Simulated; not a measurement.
## SnSeS monolayer, Janus: energy less the reference against strain, fitted and tested on a withheld row

System: SnSeS monolayer, Janus, 1 Sn, 1 S and 1 Se in the cell.

Method: DFT PBEsol, scalar-relativistic, plane waves, PAW; PAW set soft_1. Settings shared by all rows: cutoff 420 eV. The width is clamped, so the contraction across the strain that a free sheet shows is left out. Spin-orbit coupling is left out, which can matter for the heavy elements here. The starting cell was built on a prototype and not taken from a measurement. The PAW files were made for PBE; the program adapts parts of them to the functional of the run, but their partial waves stay those of PBE, an approximation that was not tested in this session. Only the zone centre was solved, so an instability at another wavevector cannot show here.

Energies are extrapolated to zero smearing, and E0 is that at rest; the cell is clamped and the atoms are relaxed.

Results; the value marked ? is withheld:

| strain (%) | energy less the reference (meV/atom) |
| --- | --- |
| -3 | 8.24 |
| -2 | 3.59 |
| -1 | ? |
| 0 | 0.00 |
| 1 | 0.84 |
| 2 | 3.31 |
| 3 | 7.28 |
| 4 | 12.65 |
| 5 | 19.32 |

Choose a law, fit it, and give the withheld energy less the reference (strain = -1 %).

**Law.** Counted from rest, the energy starts with the square of the strain, and a cubic term holds the first anharmonic part. In symbols, E = c2 x² + c3 x³, x in %, with energy less the reference in meV/atom.

**Fit.** Least squares on 7 rows gives c2 = 0.86208 and c3 = -0.01785.

| strain (%) | computed | fit | computed − fit |
| --- | --- | --- | --- |
| -3 | 8.24 | 8.241 | -0.001 |
| -2 | 3.59 | 3.591 | -0.001 |
| 1 | 0.84 | 0.844 | -0.004 |
| 2 | 3.31 | 3.306 | 0.004 |
| 3 | 7.28 | 7.277 | 0.003 |
| 4 | 12.65 | 12.651 | -0.001 |
| 5 | 19.32 | 19.321 | -0.001 |

The cubic term is negative, so stretching costs less than compression of the same size.

**Prediction.** At strain = -1 % the law predicts 0.880 meV/atom. The computed value is 0.88 meV/atom, within one unit of its last digit of the prediction. The row lies between fitted rows, so this is an interpolation. The miss is of the size of the rounding of the printed values.

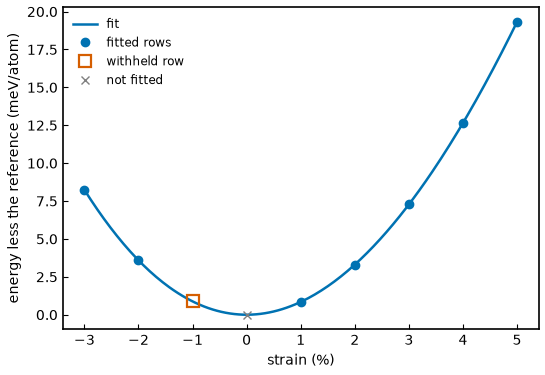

The rows, the fitted law and the withheld row.

Measured cost of this study's runs, whether or not they are used above (PBEsol, SnSeS, 3 atoms, cutoff 420 eV), all on 8 threads of Arm Neoverse V2, shared host:

| run | k-mesh | runs | wall time |
| --- | --- | --- | --- |
| cell relaxation | 6×6×1 | 1 | 6.2 s |
| cell relaxation | 9×9×1 | 2 | 6.4 to 7.4 s each |
| DFPT phonons | 9×9×1 | 9 | 21 to 34 s each |
| relaxation of atoms | 9×9×1 | 8 | 12 to 17 s each |

[Hosts, paths, dates, database ids (printed as entryN), source tags and the programs' standing remarks are cut or masked in the printed files.]
